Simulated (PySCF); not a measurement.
# Run report: C$_{2}$H$_{8}$Ge$_{2}$, excited-state calculation

System: C$_{2}$H$_{8}$Ge$_{2}$, SMILES C=[CH][GeH2][GeH3].
Method: TDDFT B97-2/pcseg-1, vertical, gas phase, core orbitals frozen in the response (PySCF 2.14.0).

The geometry comes from this level: GFN2-xTB. It belongs to a series of runs on one base structure; here: B97-2/pcseg-1; 1 states; guess atom.

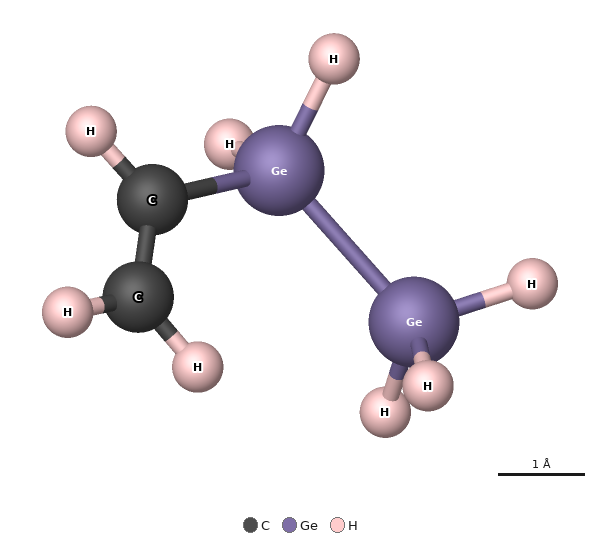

The structure (ball-and-stick view, seen at a tilt). Sticks mark near contacts. Bond lengths as drawn: C–C 1.32 Å, C–Ge 1.95 Å, C–H 1.08 Å, Ge–Ge 2.38 Å and Ge–H 1.50 to 1.51 Å.

The input
```
{"job": {"kind": "uv", "xc": "B97-2", "basis": "pcseg-1", "nstates": 1, "ntriplets": 2, "tda": false, "scf": {"guess": "atom"}}, "charge": 0, "multiplicity": 1}
C      1.727149    -1.107847     0.189335
C      1.582973     0.153723     0.558743
Ge    -0.114457     1.115896     0.477114
Ge    -1.877016    -0.144154    -0.503587
H      2.671171    -1.630128     0.241543
H      0.891034    -1.681208    -0.188128
H      2.441371     0.698278     0.932578
H      0.121054     2.418462    -0.252472
H     -0.463618     1.567386     1.876182
H     -1.426919    -1.095101    -1.573653
H     -2.920323     0.700219    -1.169182
H     -2.631221    -0.996211     0.473757
```

The first line tells a small driver script what to run in PySCF; the rest is the geometry in Å.

Machine: 1 CPU thread, shared host.

Run as:
```bash
OMP_NUM_THREADS=1 python <driver script> task.json out
```

Log
```
final grid: 91472 points
cycle   1  E = -4235.3791874748  dE =  8.875e-01  |g| = 7.901e-01  |ddm| = 3.585e+00
cycle   2  E = -4235.2801053562  dE =  9.908e-02  |g| = 9.574e-01  |ddm| = 1.775e+00
cycle   3  E = -4235.5593005514  dE = -2.792e-01  |g| = 7.226e-02  |ddm| = 1.166e+00
cycle   4  E = -4235.5599090875  dE = -6.085e-04  |g| = 6.398e-02  |ddm| = 1.291e-01
cycle   5  E = -4235.5609621876  dE = -1.053e-03  |g| = 1.299e-02  |ddm| = 6.251e-02
cycle   6  E = -4235.5610177875  dE = -5.560e-05  |g| = 1.649e-03  |ddm| = 1.766e-02
cycle   7  E = -4235.5610187607  dE = -9.732e-07  |g| = 2.877e-04  |ddm| = 2.893e-03
cycle   8  E = -4235.5610187927  dE = -3.197e-08  |g| = 9.224e-05  |ddm| = 5.280e-04
cycle   9  E = -4235.5610187957  dE = -3.044e-09  |g| = 1.231e-05  |ddm| = 1.540e-04
cycle  10  E = -4235.5610187958  dE = -7.094e-11  |g| = 1.360e-06  |ddm| = 2.006e-05
converged SCF energy = -4235.5610187958

Static polarisability (au): isotropic 81.331, principal 61.440 89.995 92.558

Singlet excitations
state   eV       nm        f      main configurations
  1   6.6860    185.4   0.00088   H-1->L 0.79, H-2->L 0.16

Triplet excitations (Tamm-Dancoff, eV): 4.6359 6.2916
```

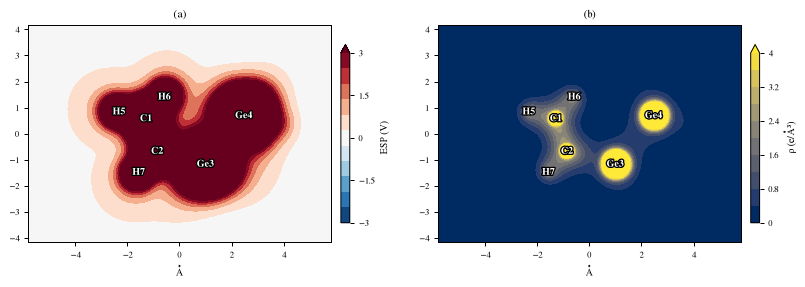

(a) molecular electrostatic potential; (b) total electron density on the plane of atoms C2, C1 and H6. Atoms in the plane: C, Ge and H. C–C (1.32 Å): ρ is about 2.3 e/Å³ halfway. C–Ge (1.95 Å): ρ is about 0.84 e/Å³ halfway. Ge–Ge (2.38 Å): ρ is about 0.59 e/Å³ halfway. C–H (1.08 Å): ρ is about 2 e/Å³ halfway. The potential has no marked negative region in this plane.

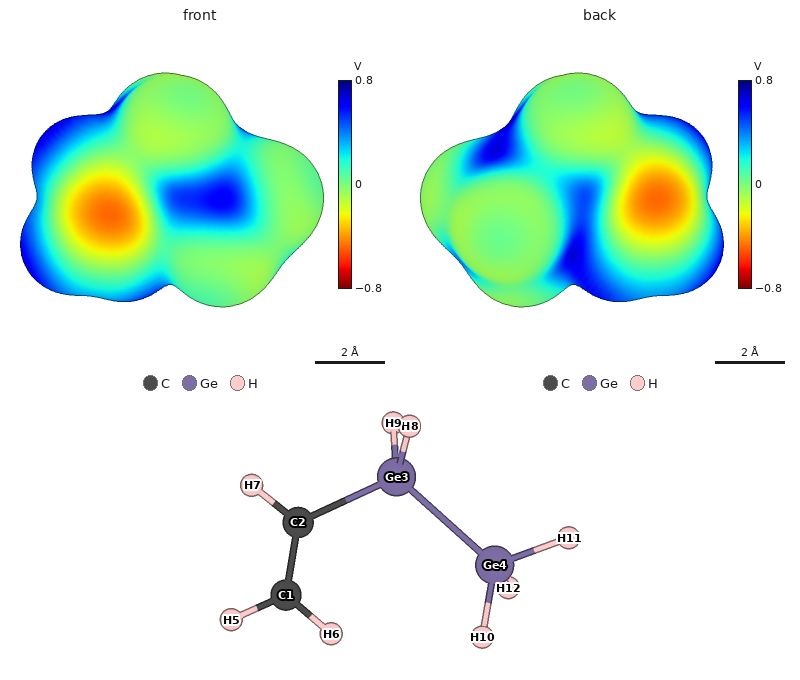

The molecular electrostatic potential painted on the density surface at 0.001 e/bohr³, seen face on and from behind; red is negative and blue positive. The bare structure is drawn below in the same view. A positive charge is drawn to the negative regions and a negative charge to the positive ones. Its dipole moment is 0.62 D.

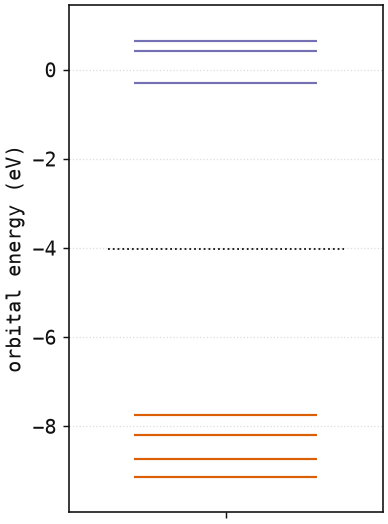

Orbital energies near the frontier; the dotted line parts filled from empty levels, and levels within 0.02 eV of each other stand side by side. Highest filled −7.74 eV, lowest empty −0.29 eV, 7.45 eV apart.

Summary

```csv
quantity,value
outcome,converged
total energy,−4235.561019 hartree
HOMO,−7.74 eV
LUMO,−0.29 eV
dipole moment,0.62 D
mean polarisability,81.33 a.u.
lowest singlet excitation,6.69 eV
wall time,19 s
peak memory,0.6 GiB
```

Settings noted for this run: B97-2/pcseg-1; 1 states; guess atom. Spin–orbit coupling is left out, which matters for the heavy atoms.

Hardware used: one thread of Intel Xeon Platinum 8488C. The machine was shared with other jobs.
